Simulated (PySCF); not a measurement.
# C₄N₄Ni−: ligand-field states

Aim: compute the ligand-field states of C₄N₄Ni−.

Computed with PySCF 2.14.0 and routines of our own; the level stands in each step. Atoms count from 0.

## Step 1: The starting structure

9 atoms, charge -1, states of the metal's open shell are computed; geometry from: model geometry, bond lengths from ionic radii.

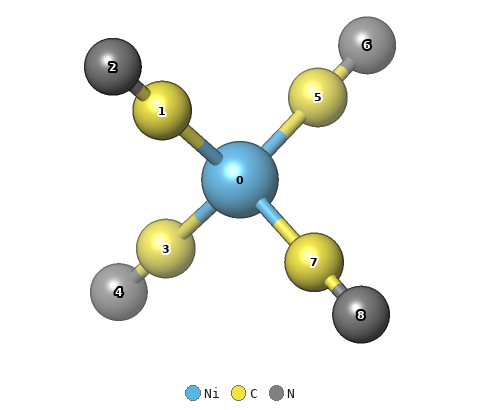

The starting geometry (nickel blue, carbon yellow, nitrogen grey); sticks join atoms by distance alone.

## Step 2: Ligand-field states: state-averaged CASSCF in water

Job settings and geometry (Å):

```
{"job": {"kind": "lf", "basis": {"metal": "x2c-TZVPall", "ligand": "x2c-SVPall"}, "nevpt": true, "solvent": "water"}, "charge": -1, "metal": "Ni", "open_shell": "d7"}
Ni     0.000000     0.000000     0.000000
C      1.062324     1.062324     1.062325
N      1.734937     1.734937     1.734938
C     -1.062324    -1.062324     1.062325
N     -1.734937    -1.734937     1.734938
C     -1.062324     1.062324    -1.062325
N     -1.734937     1.734937    -1.734938
C      1.062324    -1.062324    -1.062325
N      1.734937    -1.734937    -1.734938
```

Method: state-averaged CASSCF of the metal d shell, SC-NEVPT2 on the averaged canonical orbitals, state-interaction spin-orbit coupling.

Started as:

```console
OMP_NUM_THREADS=1 python lf_run.py task.json out
```

The driver reads the jobs from task.json and runs them one after another.

Log:

```text
basis functions 160, electrons 81, active (7e, 5o)
stage 1: DIIS on the effective Fock matrix, level shift 0.30
cycle   1  E = -1878.0796894182  dE = -1.878e+03  max|g| = 3.877e+00
cycle   2  E = -1884.5747293626  dE = -6.495e+00  max|g| = 2.442e+00
cycle   3  E = -1882.8967278696  dE =  1.678e+00  max|g| = 3.340e+00
cycle   4  E = -1887.5153932794  dE = -4.619e+00  max|g| = 5.210e-01
cycle   5  E = -1886.7848955275  dE =  7.305e-01  max|g| = 8.496e-01
cycle   6  E = -1887.6978647378  dE = -9.130e-01  max|g| = 1.581e-01
cycle   7  E = -1887.0101533507  dE =  6.877e-01  max|g| = 7.461e-01
cycle   8  E = -1887.2195437458  dE = -2.094e-01  max|g| = 5.915e-01
cycle   9  E = -1887.2523857679  dE = -3.284e-02  max|g| = 5.737e-01
cycle  10  E = -1887.2865851827  dE = -3.420e-02  max|g| = 5.590e-01
cycle  11  E = -1887.3099444787  dE = -2.336e-02  max|g| = 5.496e-01
cycle  12  E = -1887.1503363556  dE =  1.596e-01  max|g| = 6.513e-01
cycle  13  E = -1887.0027898495  dE =  1.475e-01  max|g| = 7.304e-01
cycle  14  E = -1886.6753866315  dE =  3.274e-01  max|g| = 9.051e-01
cycle  15  E = -1886.6628969144  dE =  1.249e-02  max|g| = 8.909e-01
stage 2: quasi-Newton rotations from the point of smallest gradient
cycle  17  E = -1887.8781488128  dE = -1.803e-01  max|g| = 2.199e-01
cycle  18  E = -1888.0554424288  dE = -1.773e-01  max|g| = 1.123e-01
cycle  20  E = -1888.0772990438  dE = -2.186e-02  max|g| = 2.929e-01
cycle  21  E = -1888.1259795092  dE = -4.868e-02  max|g| = 3.696e-02
cycle  22  E = -1888.1299323600  dE = -3.953e-03  max|g| = 1.977e-02
cycle  23  E = -1888.1306304803  dE = -6.981e-04  max|g| = 5.469e-03
cycle  24  E = -1888.1307095743  dE = -7.909e-05  max|g| = 2.926e-03
cycle  25  E = -1888.1307151694  dE = -5.595e-06  max|g| = 1.035e-03
cycle  26  E = -1888.1307163720  dE = -1.203e-06  max|g| = 1.681e-04
cycle  27  E = -1888.1307164061  dE = -3.407e-08  max|g| = 5.685e-05
cycle  28  E = -1888.1307164095  dE = -3.442e-09  max|g| = 7.332e-06
converged average energy = -1888.1307164095

 mult deg   label        CASSCF/cm-1   NEVPT2/cm-1
   4   1   4A2                 0.0           0.0
   2   3   2T1             18044.0       16535.8
   2   2   2E              19238.0       17041.8
   4   3   4T2              8281.1       18206.9
   2   3   2T2             24714.0       25117.4
   4   3   4T1             14604.1       28246.7
   2   1   2A1             22720.1       31236.9
   2   3   2T1             28973.2       35678.6
   2   2   2E              29078.9       36094.6
   2   3   2T2             28393.1       36146.6
   4   3   4T1             27129.4       37870.3
   2   3   2T1             34844.6       43389.6
   2   1   2A2             43961.4       47739.6
   2   3   2T2             47456.6       51664.8
   2   3   2T1             38555.4       53070.7
   2   3   2T2             41334.6       53538.5
   2   2   2E              47709.5       61494.1
   2   3   2T1             52662.4       62238.8
   2   2   2E              71056.2       74102.4
   2   3   2T2             76766.7       80891.4

spin-orbit levels / cm-1
      0.00  x4  4A2 1.00
  16208.65  x2  2T1 0.93 4T2 0.06
  16264.41  x4  2T1 0.55 2E 0.32 4T2 0.13
  16957.92  x4  2E 0.47 2T1 0.42 4T2 0.11
  18250.82  x2  4T2 0.94 2T1 0.06
  18341.54  x4  4T2 0.96
  18455.29  x2  4T2 1.00
  18503.44  x4  4T2 0.79 2E 0.21
  24851.55  x2  2T2 0.97 4T1 0.03
  25216.61  x4  2T2 0.97
  27535.58  x2  4T1 0.96 2A1 0.03
  28115.30  x4  4T1 0.99
  28751.63  x4  4T1 0.98
  28810.05  x2  4T1 0.97 2T2 0.03
  31438.56  x2  2A1 0.96 4T1 0.03
  35360.76  x4  2T1 0.91 4T1 0.05
  36090.65  x4  2E 0.62 2T2 0.29 4T1 0.05
  36090.96  x2  2T1 0.96 4T1 0.03
  36179.75  x4  2T2 0.68 2E 0.27 4T1 0.04
```

Run time: 13 s. Hardware: 1 thread of Arm Neoverse V2, shared host; peak memory 0.38 GiB.

Key values:

```csv
quantity,value
spin-orbit constant ζ,611 cm⁻¹
```

Powder susceptibility:

```
T (K)  χT (cm³ K/mol)  μ(eff)
    2           2.025    4.02
    5           2.025    4.02
   10           2.025    4.02
   20           2.026    4.03
   30           2.027    4.03
   50           2.028    4.03
   75           2.030    4.03
  100           2.033    4.03
  150           2.037    4.04
  200           2.041    4.04
  250           2.045    4.04
  300           2.049    4.05
```

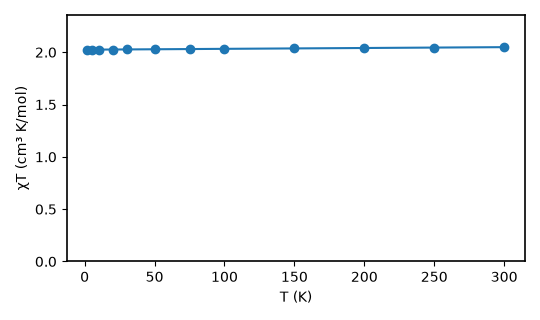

χT against temperature.

## Step 3: Ligand-field states: state-averaged CASSCF (angle to the S4 axis at 45°) in water

Job settings and geometry (Å):

```
{"job": {"kind": "lf", "basis": {"metal": "x2c-TZVPall", "ligand": "x2c-SVPall"}, "nevpt": true, "solvent": "water", "reuse": true}, "charge": -1, "metal": "Ni", "open_shell": "d7"}
Ni     0.000000     0.000000     0.000000
C      0.920000     0.920000     1.301076
N      1.502500     1.502500     2.124856
C     -0.920000    -0.920000     1.301076
N     -1.502500    -1.502500     2.124856
C     -0.920000     0.920000    -1.301076
N     -1.502500     1.502500    -2.124856
C      0.920000    -0.920000    -1.301076
N      1.502500    -1.502500    -2.124856
```

Level: state-averaged CASSCF of the metal d shell, SC-NEVPT2 on the averaged canonical orbitals, state-interaction spin-orbit coupling.

Log:

```text
basis functions 160, electrons 81, active (7e, 5o)
start from the orbitals of the previous structure
stage 1: DIIS on the effective Fock matrix, level shift 0.30
cycle   1  E = -1876.4445372372  dE = -1.876e+03  max|g| = 4.526e+00
cycle   2  E = -1886.1821994787  dE = -9.738e+00  max|g| = 8.695e-01
cycle   3  E = -1887.2027908079  dE = -1.021e+00  max|g| = 1.288e+00
cycle   4  E = -1887.6693844885  dE = -4.666e-01  max|g| = 2.707e-01
cycle   5  E = -1887.9231483229  dE = -2.538e-01  max|g| = 2.346e-01
cycle   6  E = -1888.0364771710  dE = -1.133e-01  max|g| = 1.668e-01
cycle   7  E = -1888.0743708881  dE = -3.789e-02  max|g| = 1.427e-01
cycle   8  E = -1887.9102623260  dE =  1.641e-01  max|g| = 1.927e-01
cycle   9  E = -1887.2477810737  dE =  6.625e-01  max|g| = 6.597e-01
cycle  10  E = -1886.5654594317  dE =  6.823e-01  max|g| = 1.019e+00
cycle  11  E = -1886.1984425083  dE =  3.670e-01  max|g| = 1.224e+00
cycle  12  E = -1886.1161671311  dE =  8.228e-02  max|g| = 1.266e+00
cycle  13  E = -1886.0707329920  dE =  4.543e-02  max|g| = 1.284e+00
cycle  14  E = -1886.0597296733  dE =  1.100e-02  max|g| = 1.290e+00
cycle  15  E = -1886.0651653024  dE = -5.436e-03  max|g| = 1.291e+00
stage 2: quasi-Newton rotations from the point of smallest gradient
cycle  18  E = -1888.1001906738  dE = -2.582e-02  max|g| = 3.899e-02
cycle  19  E = -1888.1111087002  dE = -1.092e-02  max|g| = 2.340e-02
cycle  20  E = -1888.1126221645  dE = -1.513e-03  max|g| = 6.620e-03
cycle  21  E = -1888.1128184220  dE = -1.963e-04  max|g| = 3.768e-03
cycle  22  E = -1888.1128606495  dE = -4.223e-05  max|g| = 1.554e-03
cycle  23  E = -1888.1128672306  dE = -6.581e-06  max|g| = 1.155e-03
cycle  24  E = -1888.1128697758  dE = -2.545e-06  max|g| = 4.320e-04
cycle  25  E = -1888.1128702755  dE = -4.997e-07  max|g| = 1.368e-04
cycle  26  E = -1888.1128703839  dE = -1.084e-07  max|g| = 6.784e-05
cycle  27  E = -1888.1128704038  dE = -1.987e-08  max|g| = 2.525e-05
cycle  28  E = -1888.1128704051  dE = -1.299e-09  max|g| = 7.675e-06
converged average energy = -1888.1128704051

 mult deg   label        CASSCF/cm-1   NEVPT2/cm-1
   4   1   4B1                 0.0           0.0
   2   2   2E              14568.9        4086.7
   4   1   4B2              3623.4        9508.6
   2   1   2A1             17928.3       15098.7
   2   1   2A2             16647.8       15315.7
   2   1   2B1             19532.1       17553.8
   4   1   4A2             12824.5       18990.6
   2   1   2B2             21657.6       22172.0
   4   2   4E              10567.0       22611.1
   2   1   2A1             18545.6       22878.2
   2   1   2A2             23410.6       25462.3
   2   1   2B2             23797.9       25576.5
   2   1   2B1             23622.6       26385.7
   4   2   4E              13704.5       28866.8
   2   1   2A2             31048.7       33345.6
   2   2   2E              29075.1       37228.5
   4   2   4E              27903.3       38121.8
   2   2   2E              29514.8       39692.5
   2   1   2B1             39831.3       40905.0
   2   2   2E              32873.7       41082.9
   2   1   2B2             40376.3       41543.3
   2   1   2A1             36829.8       45445.5
   4   1   4A2             30174.6       46756.8
   2   2   2E              34542.4       46869.4
   2   2   2E              36547.8       47879.3
   2   2   2E              39982.1       52562.1
   2   2   2E              48630.9       54009.4
   2   2   2E              51294.4       59365.8
   2   1   2A1             47547.3       61088.5
   2   1   2B2             49336.4       62959.9
   2   1   2A2             46187.0       64518.0
   2   1   2B1             51865.4       69844.8
   2   1   2A2             58207.0       71875.3
   2   1   2A1             69052.2       74177.7
   2   2   2E              73756.2       76404.3
   2   1   2B1             78252.0       82893.0
   2   1   2B2             84206.4       92155.7

spin-orbit levels / cm-1
      0.00  x2  4B1 0.99
     28.58  x2  4B1 1.00
   3853.21  x2  2E 0.99
   4375.93  x2  2E 0.99
   9525.66  x2  4B2 0.99
   9653.61  x2  4B2 0.99
  14939.85  x2  2A1 0.70 2A2 0.28
  15442.38  x2  2A2 0.71 2A1 0.28
  17628.24  x2  2B1 0.98
  19007.58  x2  4A2 0.98
  19066.56  x2  4A2 0.99
  22136.59  x2  2B2 0.91 4E 0.08
  22423.65  x2  4E 0.97
  22636.84  x2  4E 0.96
  22818.01  x2  4E 0.95 2B2 0.03
  22927.72  x2  4E 0.92 2B2 0.04
  22944.60  x2  2A1 0.95
  25547.68  x2  2A2 0.99
  25731.96  x2  2B2 0.96
  26436.68  x2  2B1 0.93 4E 0.04
  28829.54  x2  4E 0.98
  28910.31  x2  4E 0.98
  29045.14  x2  4E 0.98
  29378.85  x2  4E 0.95 2B1 0.03
  33325.92  x2  2A2 0.98
  37257.59  x2  2E 0.95
  37342.58  x2  2E 0.97
  37909.24  x2  4E 1.00
  37984.11  x2  4E 0.93 2E 0.03
  38216.08  x2  4E 0.96
```

Wall time 9.9 s (1 thread of Arm Neoverse V2, shared host); peak memory 0.38 GiB.

Warnings kept with the result: strongly covalent, metal-shell active space is small for this complex.

Key values:

| quantity | value |
| --- | --- |
| spin-orbit constant ζ | 609 cm⁻¹ |

Powder susceptibility:

```
T (K)  χT (cm³ K/mol)  μ(eff)
    2           1.375    3.32
   20           1.885    3.88
  100           2.051    4.05
  300           2.074    4.07
```

## Step 4: Ligand-field states: state-averaged CASSCF (angle to the S4 axis at 50°) in water

Job settings and geometry (Å):

```
{"job": {"kind": "lf", "basis": {"metal": "x2c-TZVPall", "ligand": "x2c-SVPall"}, "nevpt": true, "solvent": "water", "reuse": true}, "charge": -1, "metal": "Ni", "open_shell": "d7"}
Ni     0.000000     0.000000     0.000000
C      0.996682     0.996682     1.182729
N      1.627734     1.627734     1.931577
C     -0.996682    -0.996682     1.182729
N     -1.627734    -1.627734     1.931577
C     -0.996682     0.996682    -1.182729
N     -1.627734     1.627734    -1.931577
C      0.996682    -0.996682    -1.182729
N      1.627734    -1.627734    -1.931577
```

Level: state-averaged CASSCF of the metal d shell, SC-NEVPT2 on the averaged canonical orbitals, state-interaction spin-orbit coupling.

Log:

```text
basis functions 160, electrons 81, active (7e, 5o)
start from the orbitals of the previous structure
stage 1: DIIS on the effective Fock matrix, level shift 0.30
cycle   1  E = -1881.9244560392  dE = -1.882e+03  max|g| = 3.473e+00
cycle   2  E = -1887.2594198151  dE = -5.335e+00  max|g| = 6.441e-01
cycle   3  E = -1887.7971347735  dE = -5.377e-01  max|g| = 6.410e-01
cycle   4  E = -1887.7483133262  dE =  4.882e-02  max|g| = 3.241e-01
cycle   5  E = -1888.0165482812  dE = -2.682e-01  max|g| = 1.638e-01
cycle   6  E = -1888.0715122747  dE = -5.496e-02  max|g| = 1.075e-01
cycle   7  E = -1888.0774987863  dE = -5.987e-03  max|g| = 9.936e-02
cycle   8  E = -1888.1044246793  dE = -2.693e-02  max|g| = 9.330e-02
cycle   9  E = -1888.0087683749  dE =  9.566e-02  max|g| = 1.481e-01
cycle  10  E = -1887.8402638052  dE =  1.685e-01  max|g| = 2.667e-01
cycle  11  E = -1887.5425637625  dE =  2.977e-01  max|g| = 4.406e-01
cycle  12  E = -1887.2376612536  dE =  3.049e-01  max|g| = 6.313e-01
cycle  13  E = -1887.0928396538  dE =  1.448e-01  max|g| = 6.947e-01
cycle  14  E = -1886.9624068575  dE =  1.304e-01  max|g| = 7.512e-01
cycle  15  E = -1886.7919495601  dE =  1.705e-01  max|g| = 8.937e-01
stage 2: quasi-Newton rotations from the point of smallest gradient
cycle  17  E = -1888.1072460974  dE = -2.821e-03  max|g| = 1.805e-01
cycle  18  E = -1888.1261532247  dE = -1.891e-02  max|g| = 1.403e-02
cycle  19  E = -1888.1268006006  dE = -6.474e-04  max|g| = 8.081e-03
cycle  20  E = -1888.1269749437  dE = -1.743e-04  max|g| = 3.137e-03
cycle  21  E = -1888.1270146605  dE = -3.972e-05  max|g| = 1.767e-03
cycle  22  E = -1888.1270279756  dE = -1.332e-05  max|g| = 1.344e-03
cycle  23  E = -1888.1270311730  dE = -3.197e-06  max|g| = 3.075e-04
cycle  24  E = -1888.1270317236  dE = -5.506e-07  max|g| = 1.184e-04
cycle  25  E = -1888.1270317784  dE = -5.479e-08  max|g| = 4.219e-05
cycle  26  E = -1888.1270317856  dE = -7.145e-09  max|g| = 1.327e-05
cycle  27  E = -1888.1270317869  dE = -1.334e-09  max|g| = 3.891e-06
converged average energy = -1888.1270317869

 mult deg   label        CASSCF/cm-1   NEVPT2/cm-1
   4   1   4B1                 0.0           0.0
   2   2   2E              16762.3       11970.1
   4   1   4B2              5697.9       13685.9
   2   1   2A2             17441.4       16064.3
   2   1   2A1             18638.9       16244.2
   2   1   2B1             19586.3       17500.1
   4   2   4E               9583.2       20432.5
   2   1   2B2             23282.3       23912.1
   4   1   4A2             14214.1       24204.7
   2   1   2A1             21016.5       27688.4
   4   2   4E              14247.4       28913.8
   2   2   2E              26702.7       30165.4
   2   1   2A2             26017.7       30486.6
   2   1   2B2             25982.9       30846.2
   2   1   2B1             26335.6       31479.8
   4   2   4E              27379.6       37408.2
   2   2   2E              29205.1       38000.7
   2   1   2A2             33107.8       38391.0
   2   2   2E              30878.6       38472.1
   4   1   4A2             28044.9       41595.9
   2   1   2A1             33208.3       42439.9
   2   1   2B1             42354.0       45585.5
   2   2   2E              35137.1       45998.8
   2   1   2B2             41620.4       48078.4
   2   2   2E              37133.0       49697.6
   2   2   2E              48093.1       52281.2
   2   2   2E              40617.2       53375.4
   2   1   2B2             47712.9       56688.6
   2   1   2A2             42363.5       58813.5
   2   1   2A1             47100.1       59459.9
   2   2   2E              51784.5       60401.1
   2   1   2B1             49869.2       65620.2
   2   1   2A2             55269.3       66818.4
   2   1   2A1             69689.9       73471.9
   2   1   2B1             73797.7       76784.5
   2   2   2E              75174.8       78411.5
   2   1   2B2             80395.7       86327.5

spin-orbit levels / cm-1
      0.00  x2  4B1 1.00
      6.72  x2  4B1 1.00
  11626.39  x2  2E 0.95 4B2 0.04
  12166.94  x2  2E 0.96
  13642.84  x2  4B2 0.94 2E 0.03
  13836.70  x2  4B2 0.96 2E 0.04
  15823.60  x2  2A2 0.62 2A1 0.35
  16355.06  x2  2A1 0.61 2A2 0.37
  17580.90  x2  2B1 0.95
  20366.94  x2  4E 0.96
  20425.99  x2  4E 0.98
  20513.96  x2  4E 0.98
  20660.60  x2  4E 0.98
  23915.83  x2  2B2 0.97
  24258.82  x2  4A2 0.96
  24307.51  x2  4A2 0.97
  27457.42  x2  2A1 0.78 4E 0.20
  28675.34  x2  4E 0.91 2E 0.07
  28894.58  x2  4E 0.83 2E 0.16
  29038.74  x2  4E 0.75 2A1 0.20 2E 0.04
  29313.27  x2  4E 0.93 2B1 0.05
  30257.66  x2  2E 0.81 4E 0.16
  30447.69  x2  2A2 0.52 2E 0.40 4E 0.08
  30664.39  x2  2E 0.49 2A2 0.46 4E 0.04
  30922.70  x2  2B2 0.99
  31716.41  x2  2B1 0.92 4E 0.05
  37150.36  x2  4E 0.83 2E 0.14
  37191.67  x2  4E 0.99
  37208.91  x2  4E 0.73 2A2 0.22 2E 0.04
  37519.75  x2  4E 0.85 2A2 0.08 2E 0.04
```

Wall time 9.7 s (1 thread of Arm Neoverse V2, shared host); peak memory 0.4 GiB.

Warnings kept with the result: strongly covalent, metal-shell active space is small for this complex.

In short:

| quantity | value |
| --- | --- |
| spin-orbit constant ζ | 610 cm⁻¹ |

Powder susceptibility:

```
T (K)  χT (cm³ K/mol)  μ(eff)
    2           1.577    3.55
   20           2.022    4.02
  100           2.039    4.04
  300           2.056    4.05
```

(Continued in part 2 of 3.)
